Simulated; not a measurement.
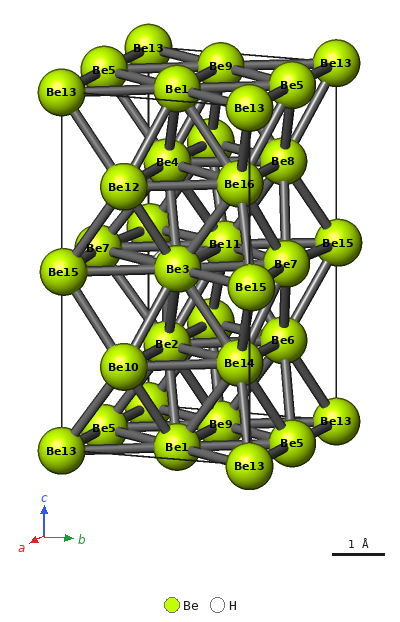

Figure 1. The structure as given in the input (ball-and-stick view of the cell of the calculation, seen slightly off an axis; atoms are numbered from 1 in the order of the input).

**Nudged elastic band, with input and output: Be16H (part 1 of 2)**

System: Be16H (defect cell, 17 atoms in the cell).
Method: DFT PBE, scalar-relativistic, plane waves, PAW, no spin polarisation.

It belongs to a series of runs on one base structure; here: band between the two ends. Figures and captions count atoms from 1; the log counts them from 0 in places.

Input file
```yaml
crystal:
  lattice:
    - [-2.29, -3.966396, 0.0]
    - [3.435, -1.983198, 0.0]
    - [0.0, 0.0, 7.17686]
  atoms:
    - { symbol: Be, position: [0.75126261, 0.49942254, -0.00148426] }
    - { symbol: Be, position: [0.49982184, 0.33154957, 0.24600176] }
    - { symbol: Be, position: [0.77229831, 0.51207111, 0.49890833] }
    - { symbol: Be, position: [0.49980278, 0.33223161, 0.7544462] }
    - { symbol: Be, position: [0.49982487, -0.00407628, -0.00173415] }
    - { symbol: Be, position: [0.24764939, 0.8326384, 0.24728358] }
    - { symbol: Be, position: [0.49983736, -0.03571176, 0.49838206] }
    - { symbol: Be, position: [0.24915845, 0.83286827, 0.74711629] }
    - { symbol: Be, position: [0.24837478, 0.49941257, -0.00147983] }
    - { symbol: Be, position: [-0.00016528, 0.33148489, 0.24556936] }
    - { symbol: Be, position: [0.22733364, 0.51206808, 0.49890373] }
    - { symbol: Be, position: [-0.00016767, 0.33167064, 0.74829872] }
    - { symbol: Be, position: [-0.00018986, -0.00028087, -0.00279263] }
    - { symbol: Be, position: [0.75202983, 0.83265637, 0.24728847] }
    - { symbol: Be, position: [-0.00015299, 0.01027109, 0.49671575] }
    - { symbol: Be, position: [0.75049246, 0.83288044, 0.74711646] }
    - { symbol: H, position: [0.49985127, 0.32864585, 0.47026385] }
basis:
  ecutwfc: 420.0
kpoints:
  mp_grid: { grid: [5, 6, 4] }
hamiltonian:
  xc: pbe
scf:
  occupations: { method: gaussian, width: 0.1 }
  lower_state_search: "off"
neb:
  images: 7
  f_tol: 0.03
  initial_path: linear
  max_iterations: 34
  spring: 2.0
  final_atoms:
    - { symbol: Be, position: [0.74970839, 0.49919988, -0.00472195] }
    - { symbol: Be, position: [0.47723938, 0.31959323, 0.25037967] }
    - { symbol: Be, position: [0.7497073, 0.49991253, 0.50308158] }
    - { symbol: Be, position: [0.4982834, 0.33205146, 0.7510248] }
    - { symbol: Be, position: [0.4991114, -0.00133001, 0.00230292] }
    - { symbol: Be, position: [0.24969956, 0.82130163, 0.25246416] }
    - { symbol: Be, position: [0.49746682, -0.00095717, 0.50225028] }
    - { symbol: Be, position: [0.24973711, 0.83165164, 0.75228535] }
    - { symbol: Be, position: [0.24973229, 0.4997636, 0.00109726] }
    - { symbol: Be, position: [0.02219032, 0.31962191, 0.2503687] }
    - { symbol: Be, position: [0.24970331, 0.50013789, 0.50400781] }
    - { symbol: Be, position: [0.00117077, 0.33201093, 0.75103109] }
    - { symbol: Be, position: [0.00033279, -0.00135271, 0.00229975] }
    - { symbol: Be, position: [0.74970608, 0.86737656, 0.25079748] }
    - { symbol: Be, position: [0.00195018, -0.0009515, 0.50224885] }
    - { symbol: Be, position: [0.74972509, 0.8356238, 0.75130457] }
    - { symbol: H, position: [0.7496948, 0.50297903, 0.28030736] }
  order_check: true
```

Machine: 2 threads of Arm Neoverse V1, 24 GiB of memory available, shared host.

Run as:
```bash
dft run input.yaml --threads 2 --pin off --max-ram 5120MiB --backend cpu --events-out ev --progress --plain --runs-dir out
```

Output
```
Warning: neb: disabling space-group detection — the band's intermediate images generally break the endpoint symmetry, so no spatial operation reduces the k-mesh or symmetrises the density, except that a semilocal band can use its path's symmetry ahead of convergence; time reversal is kept, so that k and −k are solved as one point where they differ and the mesh holds both, and exact exchange and, on two spinor components, a DFT+U term hold to it where the run has them: on two components no moment then forms, and a state that bears one, which a typed moment (crystal.atoms[].spin; refused beside efield: under a hybrid functional) reaches, can lie lower, under hf by electronvolts; crystal.symmetry.detect: false (a key that needs symmetry detection or time reversal refuses this as the deck is read) with time_reversal: false beside it drops time reversal too
Engine: dft, aarch64-unknown-linux-gnu
Pseudopotentials: kind: paw
Pseudopotential: Be, paw, valence charge 2, recommended cutoff 420 eV (normal), Be.paw
Pseudopotential: H, paw, valence charge 1, recommended cutoff 420 eV (normal), H.paw
Functional definition: PBE
  parameter kappa = 0.804
  parameter beta = 0.06672455060314922
  exchange = pbe_x(kappa = kappa, mu = beta*pi^2/3)
  correlation = pbe_c(beta = beta)
parallel-image band execution: 2 concurrent image workers
NEB image 0
Crystal: 17 atoms, lattice volume = 130.376 Å³
Basis set: ecut = 420 eV, 2561 PW (Γ), exchange–correlation on 64×54×96 points (8 copies of the dense FFT grid, shifted against one another)
Bands: 34, of which v1, the nominal top of the filled ones, is band 17 counted from 1 (16 counted from 0)
Symmetry: 1 space group operations
k-points: 62 of 120 (time reversal used)
Non-local potential: Be, projectors of the file, l = 0: 2, l = 1: 2, l = 2: 1
Non-local potential: H, projectors of the file, l = 0: 2, l = 1: 1
PAW form: soft (Blöchl's): semilocal exchange-correlation on the pseudo side does not see the compensation charge
PAW one-centre angular grid: Be, 110 points (default); XC on 64 Gauss nodes
PAW one-centre angular grid: H, 110 points (default); XC on 64 Gauss nodes
Initial density: superposition of atomic densities (neutral atoms: chi_scale 0, normalization atom), corrected by the library's trained network
Initial wavefunctions: pseudopotential atomic-orbital guess
Functional: x = pbe(κ = 0.804, μ = 0.2195149727645171), c = pbe(β = 0.06672455060314922)
SCF iter   1: F=—  HF=-1498.355995 eV  |F-HF|=—  |Δ(HF+E_count)|=         —  Δρ=2.71e-3  dr2=1.54e-2  ethr=1.77e-3  ⟨swp⟩=6.7  Hψ=12696  notcnv=0  defer=100
preconditioner: auto → Resta (q_TF=auto, 2.170 Å⁻¹)  ε∞=4.7  [insulator: Δε(μ)=0.184 eV  Ē_g=9.697 eV  σ=0.100 eV  W_gap=0.81  n_scr=20 (ndim 8)  ℏωp=18.7 eV  f_vac=0.000  D(μ)=0.36/eV (n_scr^D=0)  ε∞_Penn≈4.7]
SCF iter   2: F=—  HF=-1498.351386 eV  |F-HF|=—  |Δ(HF+E_count)|=   4.61e-3  Δρ=1.44e-3  dr2=3.56e-3  ethr=4.66e-5  ⟨swp⟩=1.0  Hψ=2604  notcnv=0  defer=129
SCF iter   3: F=—  HF=-1498.350240 eV  |F-HF|=—  |Δ(HF+E_count)|=   1.15e-3  Δρ=2.12e-4  dr2=8.76e-5  ethr=1.08e-5  ⟨swp⟩=2.4  Hψ=2372  notcnv=0  defer=129
SCF iter   4: F=—  HF=-1498.350853 eV  |F-HF|=—  |Δ(HF+E_count)|=   6.12e-4  Δρ=5.56e-5  dr2=1.41e-5  ethr=2.66e-7  ⟨swp⟩=2.2  Hψ=2018  notcnv=0  defer=129
iter 5 did not close the SCF: its close was put off for the readings that it lacked (scf_convergence_deferred on its scf_iter line)
SCF iter   5: F=-1498.350851 eV  HF=-1498.350851 eV  |F-HF|=2.60e-8  |Δ(HF+E_count)|=   2.04e-6  Δρ=7.48e-6  dr2=6.72e-8  ethr=4.26e-8  ⟨swp⟩=2.1  Hψ=1809  notcnv=0  defer=129
SCF iter   6: F=-1498.350851 eV  HF=-1498.350851 eV  |F-HF|=2.45e-9  |Δ(HF+E_count)|=   1.05e-8  Δρ=1.33e-6  dr2=3.91e-9  ethr=2.04e-10  ⟨swp⟩=1.4  Hψ=5042  notcnv=0
SCF 1 converged in 6 iterations: F = -1498.350851 eV  dr2 = 3.91e-9
  greatest PAW one-centre occupation: 0.384 electrons in one spin orbital (limit 2), on the H atom at site 16 (counted from 0), in its partial waves of l = 0
NSCF: frozen V_eff on 62 k-points
NEB image 8
SCF iter   1: F=—  HF=-1498.356383 eV  |F-HF|=—  |Δ(HF+E_count)|=         —  Δρ=2.71e-3  dr2=1.56e-2  ethr=1.77e-3  ⟨swp⟩=6.6  Hψ=12698  notcnv=0  defer=105
preconditioner: auto → Resta (q_TF=auto, 2.170 Å⁻¹)  ε∞=4.7  [insulator: Δε(μ)=0.183 eV  Ē_g=9.697 eV  σ=0.100 eV  W_gap=0.80  n_scr=20 (ndim 8)  ℏωp=18.7 eV  f_vac=0.000  D(μ)=0.36/eV (n_scr^D=0)  ε∞_Penn≈4.7]
SCF iter   2: F=—  HF=-1498.351574 eV  |F-HF|=—  |Δ(HF+E_count)|=   4.81e-3  Δρ=1.44e-3  dr2=3.56e-3  ethr=4.73e-5  ⟨swp⟩=1.0  Hψ=2604  notcnv=0  defer=129
SCF iter   3: F=—  HF=-1498.350428 eV  |F-HF|=—  |Δ(HF+E_count)|=   1.15e-3  Δρ=2.20e-4  dr2=1.00e-4  ethr=1.08e-5  ⟨swp⟩=2.4  Hψ=2376  notcnv=0  defer=129
SCF iter   4: F=—  HF=-1498.350415 eV  |F-HF|=—  |Δ(HF+E_count)|=   1.29e-5  Δρ=6.05e-5  dr2=1.27e-5  ethr=3.04e-7  ⟨swp⟩=2.2  Hψ=1959  notcnv=0  defer=129
SCF iter   5: F=—  HF=-1498.351036 eV  |F-HF|=—  |Δ(HF+E_count)|=   6.22e-4  Δρ=9.25e-6  dr2=1.14e-7  ethr=3.84e-8  ⟨swp⟩=2.3  Hψ=2121  notcnv=0  defer=129
SCF iter   6: F=-1498.351036 eV  HF=-1498.351036 eV  |F-HF|=3.22e-9  |Δ(HF+E_count)|=   4.53e-9  Δρ=1.66e-6  dr2=5.55e-9  ethr=3.03e-10  ⟨swp⟩=3.3  Hψ=4433  notcnv=0
SCF 2 converged in 6 iterations: F = -1498.351036 eV  dr2 = 5.55e-9
NSCF: frozen V_eff on 62 k-points
NEB end point (image 0): max|allowed force component| = 2.256e-2 eV/Å (the criterion of neb.relax_end_points is 1.000e-2)
NEB end point (image 8): max|allowed force component| = 9.362e-3 eV/Å (the criterion of neb.relax_end_points is 1.000e-2)
NEB image 1
SCF iter   1: F=—  HF=-1498.196443 eV  |F-HF|=—  |Δ(HF+E_count)|=         —  Δρ=2.85e-3  dr2=1.83e-2  ethr=1.77e-3  ⟨swp⟩=6.6  Hψ=12689  notcnv=0  defer=103
preconditioner: auto → Resta (q_TF=auto, 2.170 Å⁻¹)  ε∞=4.7  [insulator: Δε(μ)=0.100 eV  Ē_g=9.698 eV  σ=0.100 eV  W_gap=0.52  n_scr=20 (ndim 8)  ℏωp=18.7 eV  f_vac=0.000  D(μ)=0.42/eV (n_scr^D=0)  ε∞_Penn≈4.7]
SCF iter   2: F=—  HF=-1498.191314 eV  |F-HF|=—  |Δ(HF+E_count)|=   5.13e-3  Δρ=1.51e-3  dr2=3.96e-3  ethr=5.56e-5  ⟨swp⟩=1.0  Hψ=2604  notcnv=0  defer=139
SCF iter   3: F=—  HF=-1498.190036 eV  |F-HF|=—  |Δ(HF+E_count)|=   1.28e-3  Δρ=2.57e-4  dr2=1.63e-4  ethr=1.20e-5  ⟨swp⟩=2.5  Hψ=2402  notcnv=0  defer=139
SCF iter   4: F=—  HF=-1498.190013 eV  |F-HF|=—  |Δ(HF+E_count)|=   2.28e-5  Δρ=7.86e-5  dr2=1.13e-5  ethr=4.94e-7  ⟨swp⟩=2.2  Hψ=1901  notcnv=0  defer=139
SCF iter   5: F=—  HF=-1498.190715 eV  |F-HF|=—  |Δ(HF+E_count)|=   7.02e-4  Δρ=1.23e-5  dr2=1.94e-7  ethr=3.43e-8  ⟨swp⟩=2.6  Hψ=2398  notcnv=0  defer=139
SCF iter   6: F=-1498.190715 eV  HF=-1498.190715 eV  |F-HF|=1.65e-8  |Δ(HF+E_count)|=   1.22e-8  Δρ=2.00e-6  dr2=1.97e-8  ethr=3.03e-10  ⟨swp⟩=3.2  Hψ=4432  notcnv=0
SCF 3 converged in 6 iterations: F = -1498.190715 eV  dr2 = 1.97e-8
  greatest PAW one-centre occupation: 0.394 electrons in one spin orbital (limit 2), on the H atom at site 16 (counted from 0), in its partial waves of l = 0
NEB image 2
[...]
preconditioner: auto → Kerker (q_TF=auto, 2.170 Å⁻¹)  [metal: Δε(μ)=0.074 eV  Ē_g=9.692 eV  σ=0.100 eV  W_gap=0.40  n_scr=20 (ndim 8)  ℏωp=18.7 eV  f_vac=0.000  D(μ)=0.91/eV (n_scr^D=2)]
  greatest PAW one-centre occupation: 0.411 electrons in one spin orbital (limit 2), on the H atom at site 16 (counted from 0), in its partial waves of l = 0
NEB image 3
preconditioner: auto → Kerker (q_TF=auto, 2.170 Å⁻¹)  [metal: Δε(μ)=0.032 eV  Ē_g=9.686 eV  σ=0.100 eV  W_gap=0.18  n_scr=20 (ndim 8)  ℏωp=18.7 eV  f_vac=0.000  D(μ)=2.27/eV (n_scr^D=12)]
  greatest PAW one-centre occupation: 0.428 electrons in one spin orbital (limit 2), on the H atom at site 16 (counted from 0), in its partial waves of l = 0
NEB image 4
preconditioner: auto → Kerker (q_TF=auto, 2.170 Å⁻¹)  [metal: Δε(μ)=0.014 eV  Ē_g=9.685 eV  σ=0.100 eV  W_gap=0.08  n_scr=20 (ndim 8)  ℏωp=18.7 eV  f_vac=0.000  D(μ)=3.01/eV (n_scr^D=16)]
  greatest PAW one-centre occupation: 0.436 electrons in one spin orbital (limit 2), on the H atom at site 16 (counted from 0), in its partial waves of l = 0
NEB image 5
preconditioner: auto → Kerker (q_TF=auto, 2.170 Å⁻¹)  [metal: Δε(μ)=0.032 eV  Ē_g=9.686 eV  σ=0.100 eV  W_gap=0.18  n_scr=20 (ndim 8)  ℏωp=18.7 eV  f_vac=0.000  D(μ)=2.32/eV (n_scr^D=12)]
NEB image 6
preconditioner: auto → Kerker (q_TF=auto, 2.170 Å⁻¹)  [metal: Δε(μ)=0.073 eV  Ē_g=9.692 eV  σ=0.100 eV  W_gap=0.39  n_scr=20 (ndim 8)  ℏωp=18.7 eV  f_vac=0.000  D(μ)=0.94/eV (n_scr^D=2)]
NEB image 7
preconditioner: auto → Resta (q_TF=auto, 2.170 Å⁻¹)  ε∞=4.7  [insulator: Δε(μ)=0.099 eV  Ē_g=9.698 eV  σ=0.100 eV  W_gap=0.51  n_scr=20 (ndim 8)  ℏωp=18.7 eV  f_vac=0.000  D(μ)=0.42/eV (n_scr^D=0)  ε∞_Penn≈4.7]
NEB iter   1: max|band force component| = 3.106e0 eV/Å  barrier→ = 1.4524 eV  barrier← = 1.4525 eV  Δτ_max = 0.0750 Å  (54 SCF iters)
NEB image 1
Initial density: handed on by an earlier stage of this run
Initial wavefunctions: those handed on with the density
preconditioner: auto → Kerker (q_TF=auto, 2.170 Å⁻¹)  [metal: Δε(μ)=0.091 eV  Ē_g=9.695 eV  σ=0.100 eV  W_gap=0.48  n_scr=20 (ndim 8)  ℏωp=18.7 eV  f_vac=0.000  D(μ)=0.44/eV (n_scr^D=0)]
  greatest PAW one-centre occupation: 0.390 electrons in one spin orbital (limit 2), on the H atom at site 16 (counted from 0), in its partial waves of l = 0
NEB image 2
preconditioner: auto → Kerker (q_TF=auto, 2.170 Å⁻¹)  [metal: Δε(μ)=0.022 eV  Ē_g=9.678 eV  σ=0.100 eV  W_gap=0.12  n_scr=20 (ndim 8)  ℏωp=18.7 eV  f_vac=0.000  D(μ)=0.92/eV (n_scr^D=2)]
  greatest PAW one-centre occupation: 0.397 electrons in one spin orbital (limit 2), on the H atom at site 16 (counted from 0), in its partial waves of l = 0
NEB image 3
preconditioner: auto → Kerker (q_TF=auto, 2.170 Å⁻¹)  [metal: Δε(μ)=0.038 eV  Ē_g=9.656 eV  σ=0.100 eV  W_gap=0.21  n_scr=20 (ndim 8)  ℏωp=18.7 eV  f_vac=0.000  D(μ)=1.82/eV (n_scr^D=6)]
  greatest PAW one-centre occupation: 0.403 electrons in one spin orbital (limit 2), on the H atom at site 16 (counted from 0), in its partial waves of l = 0
NEB image 4
preconditioner: auto → Kerker (q_TF=auto, 2.170 Å⁻¹)  [metal: Δε(μ)=0.037 eV  Ē_g=9.644 eV  σ=0.100 eV  W_gap=0.21  n_scr=20 (ndim 8)  ℏωp=18.7 eV  f_vac=0.000  D(μ)=2.33/eV (n_scr^D=12)]
  greatest PAW one-centre occupation: 0.407 electrons in one spin orbital (limit 2), on the H atom at site 16 (counted from 0), in its partial waves of l = 0
NEB image 5
preconditioner: auto → Kerker (q_TF=auto, 2.170 Å⁻¹)  [metal: Δε(μ)=0.035 eV  Ē_g=9.655 eV  σ=0.100 eV  W_gap=0.20  n_scr=20 (ndim 8)  ℏωp=18.7 eV  f_vac=0.000  D(μ)=1.84/eV (n_scr^D=6)]
  greatest PAW one-centre occupation: 0.404 electrons in one spin orbital (limit 2), on the H atom at site 16 (counted from 0), in its partial waves of l = 0
NEB image 6
preconditioner: auto → Kerker (q_TF=auto, 2.170 Å⁻¹)  [metal: Δε(μ)=0.021 eV  Ē_g=9.677 eV  σ=0.100 eV  W_gap=0.12  n_scr=20 (ndim 8)  ℏωp=18.7 eV  f_vac=0.000  D(μ)=0.94/eV (n_scr^D=2)]
NEB image 7
preconditioner: auto → Kerker (q_TF=auto, 2.170 Å⁻¹)  [metal: Δε(μ)=0.089 eV  Ē_g=9.695 eV  σ=0.100 eV  W_gap=0.47  n_scr=20 (ndim 8)  ℏωp=18.7 eV  f_vac=0.000  D(μ)=0.45/eV (n_scr^D=0)]
  greatest PAW one-centre occupation: 0.391 electrons in one spin orbital (limit 2), on the H atom at site 16 (counted from 0), in its partial waves of l = 0
NEB iter   2: max|band force component| = 1.700e0 eV/Å  barrier→ = 1.0070 eV  barrier← = 1.0072 eV  Δτ_max = 0.0948 Å  (38 SCF iters)
[... from here on the SCF iterations and repeated set-up lines of each step are left out, up to the last step ...]
NEB image 1
NEB image 2
NEB image 3
NEB image 4
NEB image 5
NEB image 6
NEB image 7
NEB iter   3: max|band force component| = 4.361e-1 eV/Å  barrier→ = 0.7608 eV  barrier← = 0.7610 eV  CI = image 4  Δτ_max = 0.0355 Å  (42 SCF iters)
NEB image 1
NEB image 2
NEB image 3
NEB image 4
NEB image 5
NEB image 6
NEB image 7
NEB iter   4: max|band force component| = 1.088e-1 eV/Å  barrier→ = 0.7356 eV  barrier← = 0.7358 eV  CI = image 4  Δτ_max = 0.0118 Å  (35 SCF iters)
NEB image 1
NEB image 2
NEB image 3
NEB image 4
NEB image 5
NEB image 6
NEB image 7
NEB image 1
NEB image 2
NEB image 3
NEB image 5
NEB image 6
NEB image 7
NEB image 4
NEB image 4, as the band closes
NEB point 1 about image 4
NEB point 2 about image 4
NEB point 3 about image 4
NEB point 4 about image 4
NEB point 5 about image 4
NEB point 6 about image 4
NEB point 7 about image 4
NEB point 8 about image 4
NEB point 9 about image 4
NEB point 10 about image 4
NEB image 0, as the band closes
NEB point 1 about image 0
NEB point 2 about image 0
NEB iter   5: max|band force component| = 1.489e-2 eV/Å  barrier→ = 0.7339 eV  barrier← = 0.7341 eV  CI = image 4  CI's point: of higher order  Δτ_max = 0.1000 Å  (110 SCF iters)
NEB image 1
NEB image 2
NEB image 3
NEB image 4
NEB image 5
NEB image 6
NEB image 7
NEB iter   6: max|band force component| = 2.147e-1 eV/Å  barrier→ = 0.7250 eV  barrier← = 0.7252 eV  CI = image 4  Δτ_max = 0.0337 Å  (35 SCF iters)
NEB image 1
NEB image 2
NEB image 3
NEB image 4
NEB image 5
NEB image 6
NEB image 7
NEB iter   7: max|band force component| = 2.750e-1 eV/Å  barrier→ = 0.7137 eV  barrier← = 0.7139 eV  CI = image 4  Δτ_max = 0.0168 Å  (32 SCF iters)
NEB image 1
NEB image 2
NEB image 3
NEB image 4
NEB image 5
NEB image 6
NEB image 7
NEB iter   8: max|band force component| = 3.056e-1 eV/Å  barrier→ = 0.7081 eV  barrier← = 0.7083 eV  CI = image 4  Δτ_max = 0.0336 Å  (32 SCF iters)
NEB image 1
NEB image 2
NEB image 3
NEB image 4
NEB image 5
NEB image 6
NEB image 7
NEB iter   9: max|band force component| = 3.641e-1 eV/Å  barrier→ = 0.6954 eV  barrier← = 0.6956 eV  CI = image 4  Δτ_max = 0.0671 Å  (33 SCF iters)
NEB image 1
NEB image 2
NEB image 3
NEB image 4
NEB image 5
NEB image 6
NEB image 7
NEB iter  10: max|band force component| = 4.712e-1 eV/Å  barrier→ = 0.6636 eV  barrier← = 0.6638 eV  CI = image 4  Δτ_max = 0.1331 Å  (35 SCF iters)
NEB image 1
NEB image 2
NEB image 3
NEB image 4
NEB image 5
NEB image 6
NEB image 7
NEB iter  11: max|band force component| = 6.228e-1 eV/Å  barrier→ = 0.5779 eV  barrier← = 0.5781 eV  CI = image 4  Δτ_max = 0.1955 Å  (35 SCF iters)
NEB image 1
NEB image 2
NEB image 3
NEB image 4
NEB image 5
NEB image 6
NEB image 7
NEB iter  12: max|band force component| = 6.748e-1 eV/Å  barrier→ = 0.4184 eV  barrier← = 0.4186 eV  CI = image 4  Δτ_max = 0.1949 Å  (36 SCF iters)
NEB image 1
NEB image 2
NEB image 3
NEB image 4
NEB image 5
NEB image 6
NEB image 7
NEB iter  13: max|band force component| = 5.534e-1 eV/Å  barrier→ = 0.3650 eV  barrier← = 0.3652 eV  CI = image 6  Δτ_max = 0.1892 Å  (35 SCF iters)
NEB image 1
NEB image 2
NEB image 3
NEB image 4
NEB image 5
NEB image 6
NEB image 7
NEB iter  14: max|band force component| = 2.808e-1 eV/Å  barrier→ = 0.3739 eV  barrier← = 0.3741 eV  CI = image 6  Δτ_max = 0.0831 Å  (36 SCF iters)
NEB image 1
NEB image 2
NEB image 3
NEB image 4
NEB image 5
NEB image 6
NEB image 7
NEB iter  15: max|band force component| = 8.215e-2 eV/Å  barrier→ = 0.3676 eV  barrier← = 0.3678 eV  CI = image 6  Δτ_max = 0.0287 Å  (35 SCF iters)
NEB image 1
NEB image 2
NEB image 3
NEB image 4
NEB image 5
NEB image 6
NEB image 7
NEB iter  16: max|band force component| = 3.517e-2 eV/Å  barrier→ = 0.3674 eV  barrier← = 0.3676 eV  CI = image 6  Δτ_max = 0.0244 Å  (32 SCF iters)
NEB image 1
preconditioner: auto → Kerker (q_TF=auto, 2.170 Å⁻¹)  [metal: Δε(μ)=0.054 eV  Ē_g=9.675 eV  σ=0.100 eV  W_gap=0.30  n_scr=20 (ndim 8)  ℏωp=18.7 eV  f_vac=0.000  D(μ)=1.28/eV (n_scr^D=2)]
NEB image 2
preconditioner: auto → Kerker (q_TF=auto, 2.170 Å⁻¹)  [metal: Δε(μ)=0.022 eV  Ē_g=9.652 eV  σ=0.100 eV  W_gap=0.12  n_scr=20 (ndim 8)  ℏωp=18.7 eV  f_vac=0.000  D(μ)=2.34/eV (n_scr^D=12)]
NEB image 3
preconditioner: auto → Kerker (q_TF=auto, 2.170 Å⁻¹)  [metal: Δε(μ)=0.029 eV  Ē_g=9.660 eV  σ=0.100 eV  W_gap=0.16  n_scr=20 (ndim 8)  ℏωp=18.7 eV  f_vac=0.000  D(μ)=1.86/eV (n_scr^D=6)]
  greatest PAW one-centre occupation: 0.360 electrons in one spin orbital (limit 2), on the Be atom at site 2 (counted from 0), in its partial waves of l = 0
NEB image 4
preconditioner: auto → Resta (q_TF=auto, 2.170 Å⁻¹)  ε∞=4.7  [insulator: Δε(μ)=0.108 eV  Ē_g=9.675 eV  σ=0.100 eV  W_gap=0.52  n_scr=20 (ndim 8)  ℏωp=18.7 eV  f_vac=0.000  D(μ)=1.73/eV (n_scr^D=4)  ε∞_Penn≈4.7]
NEB image 5
preconditioner: auto → Kerker (q_TF=auto, 2.170 Å⁻¹)  [metal: Δε(μ)=0.004 eV  Ē_g=9.667 eV  σ=0.100 eV  W_gap=0.02  n_scr=20 (ndim 8)  ℏωp=18.7 eV  f_vac=0.000  D(μ)=1.51/eV (n_scr^D=4)]
NEB image 6
preconditioner: auto → Kerker (q_TF=auto, 2.170 Å⁻¹)  [metal: Δε(μ)=0.098 eV  Ē_g=9.658 eV  σ=0.100 eV  W_gap=0.44  n_scr=20 (ndim 8)  ℏωp=18.7 eV  f_vac=0.000  D(μ)=1.14/eV (n_scr^D=2)]
NEB image 7
NEB iter  17: max|band force component| = 1.595e-2 eV/Å  barrier→ = 0.3674 eV  barrier← = 0.3676 eV  CI = image 6  Δτ_max = 0.0006 Å  (29 SCF iters)
```

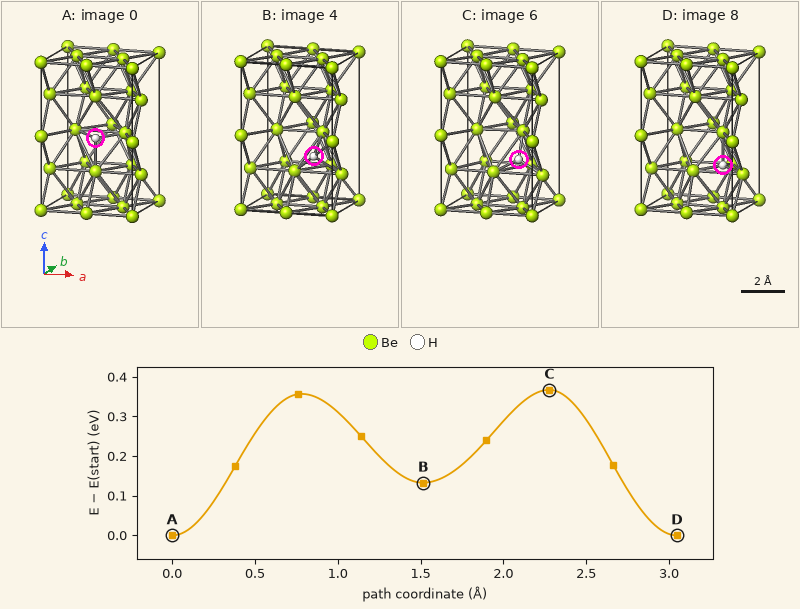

Figure 2. Images of the last band (counted from 0; ball-and-stick, simulation cell, seen slightly off an axis), with the moving atom and its periodic copies ringed, above the energy along the path; the line is a cubic interpolation that uses the forces. The highest image is number 6, 0.367 eV above the start and 0.368 eV above the end (the climbing image); start and end have the same energy. The path is 3.05 Å long, and H17 moves most (1.91 Å). The band converged in 18 iterations.

Cost: the PBE path search behind this (17 atoms in its input) took 35 min (wall time) on 2 threads of Arm Neoverse V1. The machine was shared, so the time is rough. The program was a development build.
